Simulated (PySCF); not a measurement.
C3H10O2SSi2

Input file:

```
{"job": {"xc": "KT2", "basis": "pcSseg-1", "solvent": "acetonitrile", "kind": "nmr", "pop": true}, "charge": 0, "multiplicity": 1}
C      2.110918    -1.609399    -0.236109
S      2.236602     0.207801    -0.347841
Si     0.160280     0.740905    -0.295442
C     -0.073542     2.542893    -0.793373
C     -0.691398     0.220328     1.358309
O     -1.624139    -0.797207     1.040679
Si    -1.781888    -1.253907    -0.509295
O     -0.672342    -0.283991    -1.249327
H      1.710191    -1.889687     0.732725
H      3.116621    -1.998030    -0.351941
H      1.470468    -1.970720    -1.033821
H      0.514623     3.188356    -0.151502
H      0.259818     2.699510    -1.813256
H     -1.113109     2.844884    -0.726767
H      0.002055    -0.181490     2.102948
H     -1.236700     1.040266     1.833069
H     -1.321156    -2.619642    -0.692094
H     -3.076062    -0.874552    -1.042179
```

Launched as:

```sh
OMP_NUM_THREADS=1 python ens_run.py task.json out
```

Geometry: GFN2-xTB.

Level of theory: KT2/pcSseg-1, SCF density, in a acetonitrile solvent model, non-relativistic in PySCF 2.14.0.

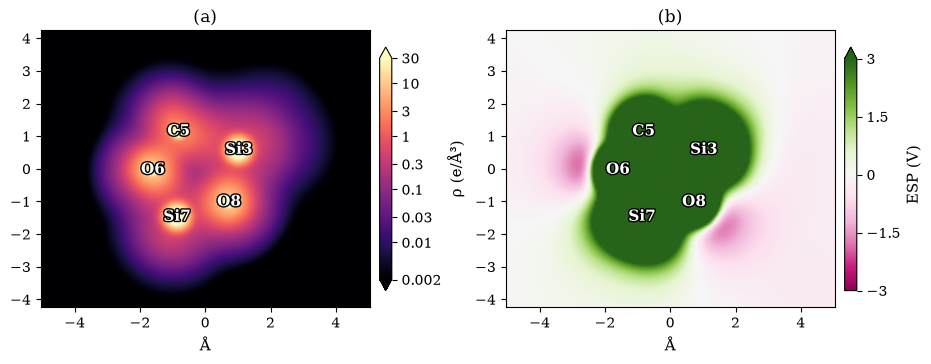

Figure 1. (a) total electron density; (b) molecular electrostatic potential on the plane of atoms Si3, O8 and Si7.

### What does the map show?

- The plane passes through Si, C and O nuclei.
- C–O (1.42 Å): ρ at the midpoint is about 1.9 e/Å³, with its minimum of 1.7 e/Å³ about 0.5 Å from C.
- Si–O (1.62 Å): ρ at the midpoint is about 1.2 e/Å³.
- C–Si (1.93 Å): the density is about 0.91 e/Å³ at the midpoint.
- In this plane, outside the dense part of the molecule, the potential is most negative (−1.8 V) near O6.

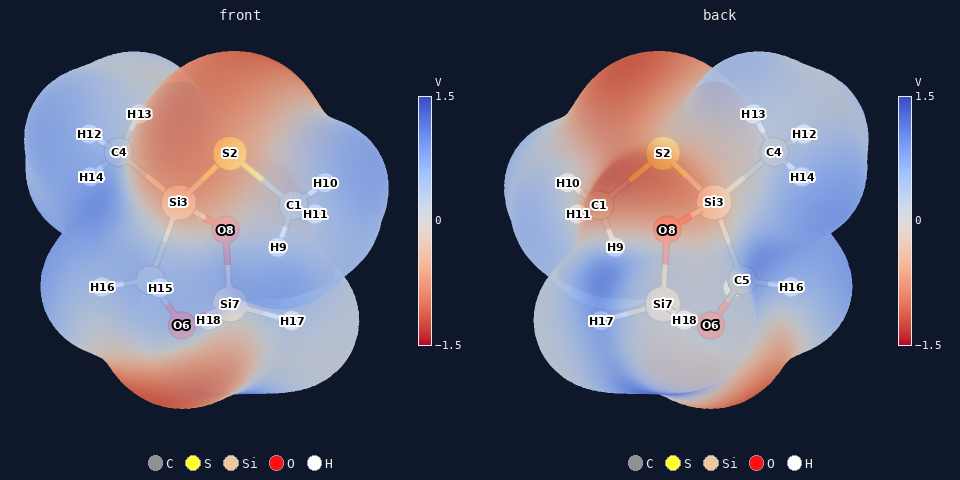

Figure 2. The electrostatic potential painted on the density surface at 0.001 e/bohr³, seen from the front and from behind; red is negative and blue positive.

### Which sites attract a positive test charge, and which a negative one?

A positive charge is drawn to the negative regions and a negative charge to the positive ones. The most negative region (about −1.1 V, or −25 kcal/mol for a unit charge) lies over S2, O6 and O8, the most positive (about +1.1 V, or +25 kcal/mol for a unit charge) over Si7.

### What dipole moment does the calculation give?

Its dipole moment is 1.08 D.

The KT2/pcSseg-1 NMR shielding run behind this (18 atoms in its input) took 42 s of wall time on one thread of AMD EPYC 7B13, with a peak memory of 0.87 GiB. The host was shared with other jobs, which can slow a run.
